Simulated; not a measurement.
# N2H3 (hydrazinyl radical) at U-wB97M-V/STO-3G

Aim: the electronic atomisation energy of N2H3 (hydrazinyl radical) at U-wB97M-V/STO-3G, from 3 runs. 

The calculation is run with an electronic-structure code.

**1. Starting point**

N2H3 has 5 atoms, charge 0, and is taken as a doublet. As SMILES, `[NH]N`. Geometry: relaxed at PBE0-D4/def2-TZVP. This is one conformer, not always the lowest.

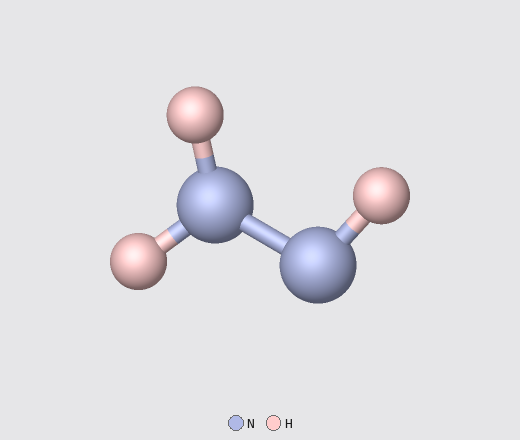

The structure, seen from a chosen angle (nitrogen light blue, hydrogen pink).

**2. A single-point energy at U-wB97M-V/STO-3G**

Contents of molecule.yaml:

```yaml
crystal:
  periodic: [false, false, false]
  atoms:
    - symbol: "N"
      position_ang: [-0.187600, -0.818050, 0.454040]
    - symbol: "N"
      position_ang: [-0.128660, 0.235610, -0.368450]
    - symbol: H
      position_ang: [0.759840, -0.951450, 0.811270]
    - symbol: H
      position_ang: [-1.030950, 0.592300, -0.640030]
    - symbol: H
      position_ang: [0.587360, 0.941580, -0.256830]
basis:
  gaussian: {orbitals: STO-3G}
magnetization: {spin_polarized: true, initial_magnetization: 1}
hamiltonian: {xc: {name: wB97M-V}}
accuracy: high
```

Run with:

```console
$ dft run molecule.yaml --threads 1 --pin off --max-ram 3480MiB --events-out events.jsonl --progress --plain --runs-dir runs
```

The log of the run:

```text
Warning: RAYON_NUM_THREADS=1 ignored (pool sized by the plan → 1); use --threads N
Functional definition: wB97M-V
  name "wB97M-V"
  parameter omega = 0.3/bohr
  parameter cx = 0.15
  parameter cx01 = 1.007
  parameter cx10 = 0.259
  parameter css00 = 0.443
  parameter css04 = -1.437
  parameter css10 = -4.535
  parameter css20 = -3.390
  parameter css43 = 4.278
  parameter cos00 = 1.000
  parameter cos10 = 1.358
  parameter cos20 = 2.924
  parameter cos21 = -8.812
  parameter cos60 = -1.390
  parameter cos61 = 9.142
  parameter b = 6.0
  parameter c = 0.01
  gx(w, u) = 1 - cx + cx01*u + cx10*w
  gss(w, u) = css00 + css04*u^4 + css10*w + css20*w^2 + css43*w^4*u^3
  gos(w, u) = cos00 + cos10*w + (cos20 + cos21*u)*w^2 + (cos60 + cos61*u)*w^6
  exchange = spin_sum(e_x_unif_sr(omega)*gx(b97_w, b97_u_x)) + cx*exact_x_sr(omega) + exact_x_lr(omega)
  correlation = spin_sum(e_c_pw_mod_same_spin*gss(b97_w, b97_u_same))
      + integral(e_c_pw_mod_opposite_spin*gos(b97_w_opposite, b97_u_opposite)) + vv10(b, c)
209 factors; integrals over basis functions are off by at most 1.2e-8 eV
119 factors; integrals over basis functions are off by at most 7.1e-10 eV
mean field evaluation 1: about -2984.9594 eV, gradient 1.1e1 eV
mean field evaluation 2: about -2985.6243 eV, gradient 7.7e0 eV
mean field evaluation 4: about -2985.9332 eV, gradient 5.0e-1 eV
mean field evaluation 8: about -2985.9207 eV, gradient 8.0e-3 eV
mean field evaluation 16: about -2985.9207 eV, gradient 2.9e-6 eV
mean field -2985.92072406 eV, -109.7305626796 hartree, gradient 9.3e-8 eV, S^2 0.751210; 0 other end points of the search recorded, 0 dependent functions left out
reference -2985.92072608 eV, -109.7305627535 hartree; 9, 8 occupied and 4, 5 virtual orbitals, 209 factors
Total energy: -2985.92072608 eV, -109.7305627535 hartree
```

Run time: 16 s. Hardware: 1 thread of Arm Neoverse V1, shared host; peak memory 0.38 GiB.

**3. The H atom, same level**

Contents of molecule.yaml:

```yaml
crystal:
  periodic: [false, false, false]
  atoms:
    - symbol: H
      position_ang: [0.000000, 0.000000, 0.000000]
basis:
  gaussian:
    orbitals: STO-3G
magnetization:
  spin_polarized: true
  initial_magnetization: 1
hamiltonian:
  xc: {name: wB97M-V}
accuracy: high
```

Run the same way, it converges to -0.45654 Eh (log not shown).

**4. The N atom**

Contents of job.yaml:

```yaml
crystal:
  periodic: [false, false, false]
  atoms:
    - {symbol: "N", position_ang: [0.000000, 0.000000, 0.000000]}
basis:
  gaussian: {orbitals: STO-3G}
magnetization: {spin_polarized: true, initial_magnetization: 3}
hamiltonian: {xc: {name: wB97M-V}}
accuracy: high
```

Run the same way, it converges to -53.89131 Eh (log not shown).

**5. Outcome**

Level: U-wB97M-V/STO-3G.

| quantity | value |
| --- | --- |
| molecule: total energy | -109.73056 Eh |
| molecule: ⟨S²⟩ | 0.751 |
| H atom: total energy | -0.45654 Eh |
| H atom: ⟨S²⟩ | 0.750 |
| N atom: total energy | -53.89131 Eh |
| N atom: ⟨S²⟩ | 3.750 |
| electronic atomisation energy | 15.737 eV |

**Reading.** Taking the molecule apart into free atoms costs 15.74 eV (363 kcal/mol), before zero-point energy and without spin-orbit coupling. In a minimal basis such a difference can be off by several eV, whatever the method.
